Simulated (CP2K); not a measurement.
# GaH3O (GaH2(OH)): IPEA1-xTB

What is the energy change on altering one bond length of GaH3O (GaH2(OH)) at IPEA1-xTB? 

The calculation is run with CP2K 2026.2.

5 further runs of the same task are left out: 5 set aside as unsound or not needed.

## Step 1: The structure to begin with

GaH3O: 5 atoms, total charge 0, spin state singlet. SMILES: `[H][Ga]([H])[OH]`. The shape comes from GFN2-xTB, which is rough for such elements, and wasn't checked as a minimum.

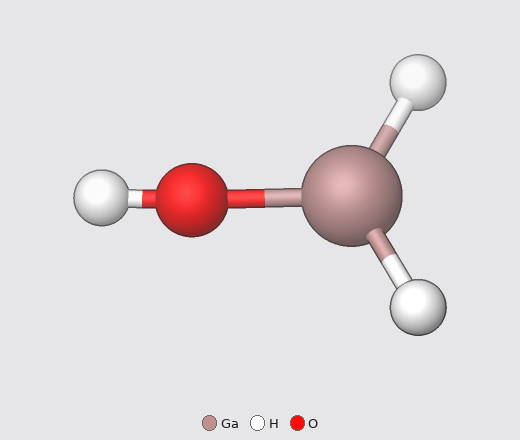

Viewed from a chosen angle; gallium pink, hydrogen white, oxygen red.

## Step 2: Energy and gradient at IPEA1-xTB

molecule.xyz

```xyz
5

Ga     0.293780     0.490920    -0.110630
H      1.826770     0.378040    -0.207030
H     -0.531820     1.781830    -0.280820
O     -0.535280    -0.937360     0.210110
H     -1.053450    -1.713430     0.388370
```

calc.py

```python
import numpy as np
from ase.io import read
from ase.calculators.cp2k import CP2K

atoms = read("molecule.xyz")
atoms.set_cell([14.9, 15.5, 12.7])
atoms.center()
cp2k_input = """
&FORCE_EVAL
    METHOD QS
    &DFT
        CHARGE 0
        MULTIPLICITY 1
        &QS
            METHOD XTB
            EPS_DEFAULT 1.0E-10
            &XTB
                GFN_TYPE TBLITE
                &TBLITE
                    METHOD IPEA1
                &END TBLITE
                CHECK_ATOMIC_CHARGES F
            &END XTB
        &END QS
        &POISSON
            PERIODIC NONE
            POISSON_SOLVER ANALYTIC
        &END POISSON
        &SCF
            SCF_GUESS ATOMIC
            EPS_SCF 1.0E-06
            MAX_SCF 150
            ADDED_MOS 8
            &DIAGONALIZATION
                ALGORITHM STANDARD
            &END DIAGONALIZATION
            &MIXING
                METHOD DIRECT_P_MIXING
                ALPHA 0.4
            &END MIXING
            &SMEAR ON
                METHOD FERMI_DIRAC
                ELECTRONIC_TEMPERATURE [K] 300
            &END SMEAR
        &END SCF
        &PRINT
            &MOMENTS
                PERIODIC F
                REFERENCE COM
                MAX_MOMENT 1
            &END MOMENTS
            &MO ON
                ENERGIES T
                OCCUPATION_NUMBERS T
                NDIGITS 6
                &EACH
                    QS_SCF 0
                &END EACH
                ADD_LAST NUMERIC
            &END MO
            &HIRSHFELD OFF
            &END HIRSHFELD
        &END PRINT
    &END DFT
    &SUBSYS
    &END SUBSYS
&END FORCE_EVAL
"""
calc = CP2K(command="cp2k.psmp -s", label="gas", inp=cp2k_input, basis_set=None, basis_set_file=None, potential_file=None, pseudo_potential=None, xc=None, cutoff=None, max_scf=None, charge=None, uks=False,
            force_eval_method=None, print_level="LOW", poisson_solver=None, stress_tensor=False)
atoms.calc = calc
e = atoms.get_potential_energy()
f = atoms.get_forces()
print(f"energy = {e:.6f} eV")
print("forces (eV/angstrom):")
for s, v in zip(atoms.get_chemical_symbols(), f):
    print(f"{s:2s} {v[0]:10.5f} {v[1]:10.5f} {v[2]:10.5f}")
```

The run is started by

```sh
OMP_NUM_THREADS=1 python calc.py
```

What it wrote:

```text
energy = -214.245086 eV
forces (eV/angstrom):
Ga    0.64909    1.16501   -0.26087
H    -0.21297   -0.06401    0.02845
H     0.03913   -0.22664    0.03852
O    -0.38129   -0.85042    0.18161
H    -0.09397   -0.02393    0.01229
```

gas.out:

```text
CP2K| version string:                                       CP2K version 2026.2
 CP2K| Input file name                                                   gas.inp

 GLOBAL| Basis set file name                                           BASIS_SET
 GLOBAL| Potential file name                                           POTENTIAL
 GLOBAL| Coordinate file name                                      __STD_INPUT__
 GLOBAL| Method name                                                        CP2K
 GLOBAL| Project name                                                        gas
 GLOBAL| Run type                                                   ENERGY_FORCE
 GLOBAL| FFT library                                                       FFTW3
 GLOBAL| Diagonalization library                                       ScaLAPACK
 GLOBAL| Global print level                                                  LOW
 GLOBAL| Total number of message passing processes                             1
 GLOBAL| Number of threads for this process                                    1
 GLOBAL| CPU model name                                                  UNKNOWN

 GENERATE|  Preliminary Number of Bonds generated:                             0
 GENERATE|  Achieved consistency in connectivity generation.

 *** WARNING in qs_kind_types.F:2330 :: Information provided in the input ***
 *** file regarding BASIS for KIND <Ga> will be ignored!                  ***

 *** WARNING in qs_kind_types.F:2330 :: Information provided in the input ***
 *** file regarding BASIS for KIND <H> will be ignored!                   ***

 *** WARNING in qs_kind_types.F:2330 :: Information provided in the input ***
 *** file regarding BASIS for KIND <O> will be ignored!                   ***

[... 80 lines left out ...]
  *** SCF run converged in    20 steps ***
[... 2 lines left out ...]
  Repulsive potential energy:                                   0.07128603935792
[... 1 line left out ...]
  Self-consistent dispersion energy:                            0.00000000000000
[... 2 lines left out ...]
  Electronic entropic energy:                                  -0.00000000000000
[... 2 lines left out ...]
  Total energy:                                                -7.87336238190633
[... 2 lines left out ...]
 TB_DIPOLE| Dipole type                                             non-periodic
[... 1 line left out ...]
 TB_DIPOLE| Moment [a.u.]          -0.07294698      -0.07033023       0.01769726
[... 1 line left out ...]
 TB_DIPOLE| Derivative [a.u.]       0.00000000       0.00000000       0.00000000
[... 13 lines left out ...]
 ENERGY| Total FORCE_EVAL ( QS ) energy [hartree]             -7.873362381906331

 -------------------------------------------------------------------------------
 -                                                                             -
 -                                T I M I N G                                  -
 -                                                                             -
 -------------------------------------------------------------------------------
 SUBROUTINE                       CALLS  ASD         SELF TIME        TOTAL TIME
                                MAXIMUM       AVERAGE  MAXIMUM  AVERAGE  MAXIMUM
 CP2K                                 1  1.0    0.058    0.058    0.113    0.113
 qs_forces                            1  2.0    0.000    0.000    0.039    0.039
 qs_energies                          1  3.0    0.000    0.000    0.035    0.035
 scf_env_do_scf                       1  4.0    0.000    0.000    0.031    0.031
 scf_env_do_scf_inner_loop           20  5.0    0.002    0.002    0.031    0.031
 qs_scf_new_mos                      20  6.0    0.000    0.000    0.026    0.026
 cp_dbcsr_plus_fm_fm_t               22  7.9    0.000    0.000    0.016    0.016
 calculate_dm_sparse                 21  7.0    0.000    0.000    0.016    0.016
 dbcsr_multiply_generic              22  8.9    0.001    0.001    0.012    0.012
 read_input                           1  2.0    0.005    0.005    0.008    0.008
 qs_init_subsys                       1  2.0    0.002    0.002    0.007    0.007
 make_m2s                            44  9.9    0.000    0.000    0.007    0.007
 copy_dbcsr_to_fm                    41  7.4    0.000    0.000    0.005    0.005
 qs_diis_b_step                      19  7.0    0.000    0.000    0.004    0.004
 dbcsr_complete_redistribute         85  9.2    0.002    0.002    0.004    0.004
 -------------------------------------------------------------------------------

 -------------------------------------------------------------------------------
```

It took 1.2 s on 1 thread of Arm Neoverse N1, shared host; peak memory 0.14 GiB.

## Step 3: The distorted shape, same level

molecule.xyz

```xyz
5

Ga     0.211228     0.619999    -0.127647
H      1.744218     0.507119    -0.224047
H     -0.531820     1.781830    -0.280820
O     -0.617832    -0.808281     0.193093
H     -1.136002    -1.584351     0.371353
```

calc.py

```python
import numpy as np
from ase.io import read
from ase.calculators.cp2k import CP2K

atoms = read("molecule.xyz")
atoms.set_cell([14.9, 15.4, 12.7])
atoms.center()
cp2k_input = """
&FORCE_EVAL
  METHOD QUICKSTEP
  &DFT
    &QS
      METHOD XTB
      EPS_DEFAULT 1.0E-10
      &XTB
        GFN_TYPE TBLITE
        &TBLITE
          METHOD IPEA1
        &END TBLITE
        CHECK_ATOMIC_CHARGES F
      &END XTB
    &END QS
    &POISSON
      PERIODIC NONE
      POISSON_SOLVER ANALYTIC
    &END POISSON
    &SCF
      SCF_GUESS ATOMIC
      EPS_SCF 1.0E-06
      MAX_SCF 150
      ADDED_MOS 8
      &DIAGONALIZATION
        ALGORITHM STANDARD
      &END DIAGONALIZATION
      &MIXING
        METHOD DIRECT_P_MIXING
        ALPHA 0.4
      &END MIXING
      &SMEAR ON
        METHOD FERMI_DIRAC
        ELECTRONIC_TEMPERATURE [K] 300
      &END SMEAR
    &END SCF
    &PRINT
      &MOMENTS
        PERIODIC F
        REFERENCE COM
        MAX_MOMENT 1
      &END MOMENTS
      &MO ON
        ENERGIES T
        OCCUPATION_NUMBERS T
        NDIGITS 6
        &EACH
          QS_SCF 0
        &END EACH
        ADD_LAST NUMERIC
      &END MO
      &HIRSHFELD OFF
      &END HIRSHFELD
    &END PRINT
  &END DFT
  &SUBSYS
  &END SUBSYS
&END FORCE_EVAL
"""
calculator = CP2K(command="cp2k.psmp -s", label="job", inp=cp2k_input, basis_set=None, basis_set_file=None, potential_file=None, pseudo_potential=None, xc=None, cutoff=None, max_scf=None, charge=None, uks=False,
            force_eval_method=None, print_level="LOW", poisson_solver=None, stress_tensor=False)
atoms.calc = calculator
e = atoms.get_potential_energy()
f = atoms.get_forces()
print(f"energy = {e:.6f} eV")
print("forces (eV/angstrom):")
for s, v in zip(atoms.get_chemical_symbols(), f):
    print(f"{s:2s} {v[0]:10.5f} {v[1]:10.5f} {v[2]:10.5f}")
```

The run is started by

```sh
OMP_NUM_THREADS=1 python calc.py
```

What it wrote:

```text
energy = -213.903180 eV
forces (eV/angstrom):
Ga    3.67312   -3.41439    0.33565
H    -0.06410   -0.16163    0.03469
H    -3.07825    4.61849   -0.59873
O    -0.49143   -0.97551    0.21244
H    -0.03933   -0.06696    0.01596
```

job.out:

```text
CP2K| version string:                                       CP2K version 2026.2
 CP2K| Input file name                                                   job.inp

 GLOBAL| Basis set file name                                           BASIS_SET
 GLOBAL| Potential file name                                           POTENTIAL
 GLOBAL| Coordinate file name                                      __STD_INPUT__
 GLOBAL| Method name                                                        CP2K
 GLOBAL| Project name                                                        job
 GLOBAL| Run type                                                   ENERGY_FORCE
 GLOBAL| FFT library                                                       FFTW3
 GLOBAL| Diagonalization library                                       ScaLAPACK
 GLOBAL| Global print level                                                  LOW
 GLOBAL| Total number of message passing processes                             1
 GLOBAL| Number of threads for this process                                    1
 GLOBAL| CPU model name                                                  UNKNOWN

 GENERATE|  Preliminary Number of Bonds generated:                             0
 GENERATE|  Achieved consistency in connectivity generation.

 *** WARNING in qs_kind_types.F:2330 :: Information provided in the input ***
 *** file regarding BASIS for KIND <Ga> will be ignored!                  ***

 *** WARNING in qs_kind_types.F:2330 :: Information provided in the input ***
 *** file regarding BASIS for KIND <H> will be ignored!                   ***

 *** WARNING in qs_kind_types.F:2330 :: Information provided in the input ***
 *** file regarding BASIS for KIND <O> will be ignored!                   ***

[... 79 lines left out ...]
  *** SCF run converged in    19 steps ***
[... 2 lines left out ...]
  Repulsive potential energy:                                   0.09776971585633
[... 1 line left out ...]
  Self-consistent dispersion energy:                            0.00000000000000
[... 2 lines left out ...]
  Electronic entropic energy:                                  -0.00000000000000
[... 2 lines left out ...]
  Total energy:                                                -7.86079757885126
[... 2 lines left out ...]
 TB_DIPOLE| Dipole type                                             non-periodic
[... 1 line left out ...]
 TB_DIPOLE| Moment [a.u.]          -0.11923360      -0.04499569       0.01664880
[... 1 line left out ...]
 TB_DIPOLE| Derivative [a.u.]       0.00000000       0.00000000       0.00000000
[... 13 lines left out ...]
 ENERGY| Total FORCE_EVAL ( QS ) energy [hartree]             -7.860797578851259

 -------------------------------------------------------------------------------
 -                                                                             -
 -                                T I M I N G                                  -
 -                                                                             -
 -------------------------------------------------------------------------------
 SUBROUTINE                       CALLS  ASD         SELF TIME        TOTAL TIME
                                MAXIMUM       AVERAGE  MAXIMUM  AVERAGE  MAXIMUM
 CP2K                                 1  1.0    0.059    0.059    0.113    0.113
 qs_forces                            1  2.0    0.000    0.000    0.037    0.037
 qs_energies                          1  3.0    0.000    0.000    0.033    0.033
 scf_env_do_scf                       1  4.0    0.000    0.000    0.029    0.029
 scf_env_do_scf_inner_loop           19  5.0    0.002    0.002    0.029    0.029
 qs_scf_new_mos                      19  6.0    0.000    0.000    0.024    0.024
 cp_dbcsr_plus_fm_fm_t               21  7.9    0.000    0.000    0.016    0.016
 calculate_dm_sparse                 20  7.0    0.000    0.000    0.015    0.015
 dbcsr_multiply_generic              21  8.9    0.001    0.001    0.012    0.012
 read_input                           1  2.0    0.005    0.005    0.008    0.008
 qs_init_subsys                       1  2.0    0.002    0.002    0.007    0.007
 make_m2s                            42  9.9    0.000    0.000    0.006    0.006
 copy_dbcsr_to_fm                    39  7.4    0.000    0.000    0.005    0.005
 qs_diis_b_step                      18  7.0    0.000    0.000    0.004    0.004
 dbcsr_complete_redistribute         81  9.2    0.002    0.002    0.004    0.004
 -------------------------------------------------------------------------------

 -------------------------------------------------------------------------------
```

Run time: 1.2 s. Hardware: 1 thread of Arm Neoverse N1, shared host; peak memory 0.14 GiB.

## Step 4: What came out

At IPEA1-xTB:

| quantity | value |
| --- | --- |
| first shape: total energy | -7.87336 Eh |
| first shape: dipole moment (from atomic charges alone) | 0.26 D |
| first shape: HOMO energy | -12.58 eV |
| first shape: LUMO energy | -6.83 eV |
| first shape: HOMO–LUMO gap | 5.76 eV |
| distorted shape: total energy | -7.86080 Eh |
| distorted shape: dipole moment (from atomic charges alone) | 0.33 D |
| distorted shape: HOMO energy | -12.57 eV |
| distorted shape: LUMO energy | -6.73 eV |
| distorted shape: HOMO–LUMO gap | 5.84 eV |
| energy change with the Ga1–H3 bond shortened from 1.542 to 1.388 Å | 0.342 eV |

With the Ga1–H3 bond shortened from 1.542 to 1.388 Å the energy rises by 0.34 eV (33.0 kJ/mol). The first shape isn't relaxed at this level, so the change isn't measured from a minimum. The dipole (first shape) comes from point charges on the atoms alone, without atomic dipoles, so it is partial. The dipole (distorted shape) comes from point charges on the atoms alone, without atomic dipoles, so it is partial.
